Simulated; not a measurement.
# C₁₁H₁₃OTi (TiCp2(OMe)) (charge −1, triplet): what the fields show

Input file:

```
crystal:
  periodic: [false, false, false]
  atoms:
    - {symbol: Ti, position_ang: [-0.172272, -0.137685, -0.021310]}
    - {symbol: C, position_ang: [0.317934, 0.722976, 2.170770]}
    - {symbol: C, position_ang: [0.095386, -0.670030, 2.335465]}
    - {symbol: C, position_ang: [-1.242896, -0.973590, 1.976954]}
    - {symbol: C, position_ang: [-1.865807, 0.250929, 1.577079]}
    - {symbol: C, position_ang: [-0.904103, 1.297007, 1.697975]}
    - {symbol: H, position_ang: [1.249903, 1.254682, 2.369368]}
    - {symbol: H, position_ang: [0.861239, -1.404496, 2.587509]}
    - {symbol: H, position_ang: [-1.706170, -1.961166, 1.993181]}
    - {symbol: H, position_ang: [-2.900210, 0.367595, 1.249224]}
    - {symbol: H, position_ang: [-1.076108, 2.353073, 1.483384]}
    - {symbol: C, position_ang: [0.285681, -0.240869, -2.405898]}
    - {symbol: C, position_ang: [0.469035, 1.101735, -1.981874]}
    - {symbol: C, position_ang: [-0.795766, 1.577101, -1.511980]}
    - {symbol: C, position_ang: [-1.744502, 0.521813, -1.653297]}
    - {symbol: C, position_ang: [-1.070543, -0.609289, -2.213395]}
    - {symbol: H, position_ang: [1.081884, -0.915715, -2.721964]}
    - {symbol: H, position_ang: [1.403238, 1.664856, -2.010743]}
    - {symbol: H, position_ang: [-1.002888, 2.577328, -1.127912]}
    - {symbol: H, position_ang: [-2.802956, 0.574064, -1.392845]}
    - {symbol: H, position_ang: [-1.512787, -1.580503, -2.439971]}
    - {symbol: O, position_ang: [1.289972, -1.479971, -0.081090]}
    - {symbol: C, position_ang: [2.606244, -1.149470, 0.008398]}
    - {symbol: H, position_ang: [2.893236, -0.641928, 0.972784]}
    - {symbol: H, position_ang: [2.965789, -0.451520, -0.799871]}
    - {symbol: H, position_ang: [3.277468, -2.046937, -0.059942]}
basis:
  gaussian: {orbitals: def2-TZVP, fitting: {mean_field: def2-universal-jkfit}, initial_orbitals: start.molden}
total_charge: -1
magnetization: {spin_polarized: true, initial_magnetization: 2}
hamiltonian: {xc: pbe0, dispersion: d4}
scf: {omitted_lower_state_checks: [starts]}
output: {orbitals: {seedname: orbitals}}
```

Run with:

```sh
dft run in.yaml --threads 2 --pin off --events-out ev --progress --plain --max-ram 32768MiB --backend cuda --devices 0, --max-vram 18GiB
```

Geometry: r2SCAN-D4/def2-SVP; the highest occupied orbital lies above zero, a sign that basis and functional describe the outermost electron poorly.

Computed with UKS PBE0-D4/def2-TZVP.

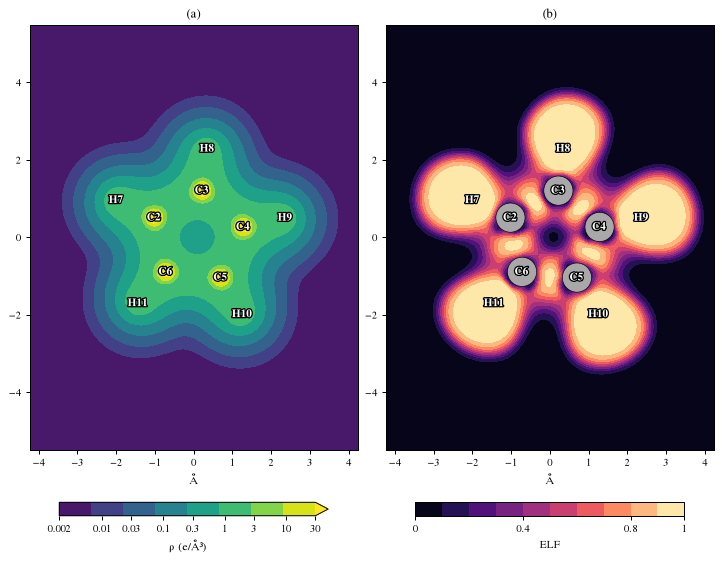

Figure 1. (a) total electron density; (b) ELF on the plane of atoms C3, C2 and H7. Grey discs cover the atomic cores in the ELF map.

**What does the map show?**

- The section cuts through C and H sites.
- C–C (1.42 Å): ρ at the midpoint is about 2 e/Å³; the ELF peaks at about 0.95 between the atoms; a covalent bond.
- C–H (1.09 Å): ρ is about 2 e/Å³ halfway; the ELF climbs to about 1 towards the hydrogen, as it does in any bond to H; a covalent bond by its length.

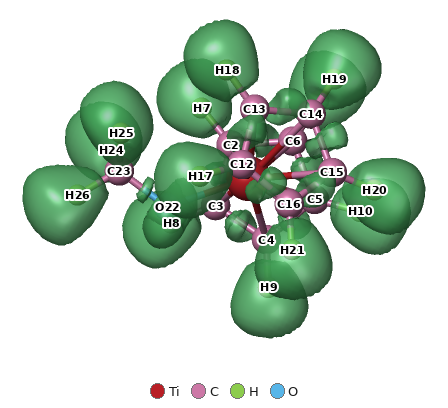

Figure 2. Isosurface of the electron localisation function at 0.8 (green), seen from one side. Only the valence region is drawn (cores and ρ < 0.01 e/Å³ removed).

**Describe the localisation domains.**

The surface consists of ten regions between bonded C–C atoms (shared pairs), one region between bonded C–O atoms (shared pairs), 13 regions around hydrogen nuclei and one region wrapped around O (its valence shell).


C–O (1.36 Å): the ELF peaks at about 0.90 between the atoms (a shared but strongly polarised pair).

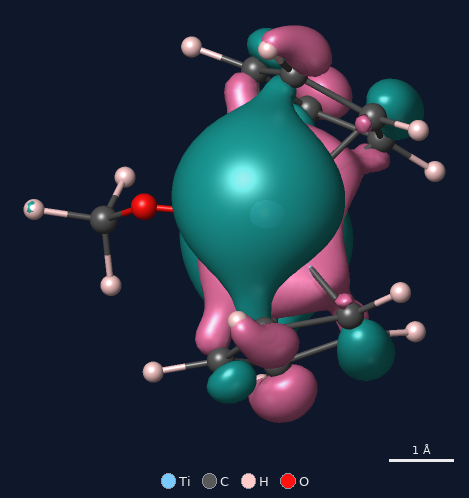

Figure 3. The HOMO−1 (α) at ±0.06 Å⁻³ᐟ² (teal and pink are the two phases), seen at a tilt.

**Where does this orbital lie, and at what energy?**

Its weight (Hirshfeld) is mainly on Ti1 (about 75 %). Its energy is 0.30 eV.

Run time: the PBE0-D4/def2-TZVP single point behind this (26 atoms in its input) took 11 s of wall time on one NVIDIA H100 GPU, with 2 threads of AMD EPYC 7R13. The host and GPU were shared with other jobs. The program was a development build.
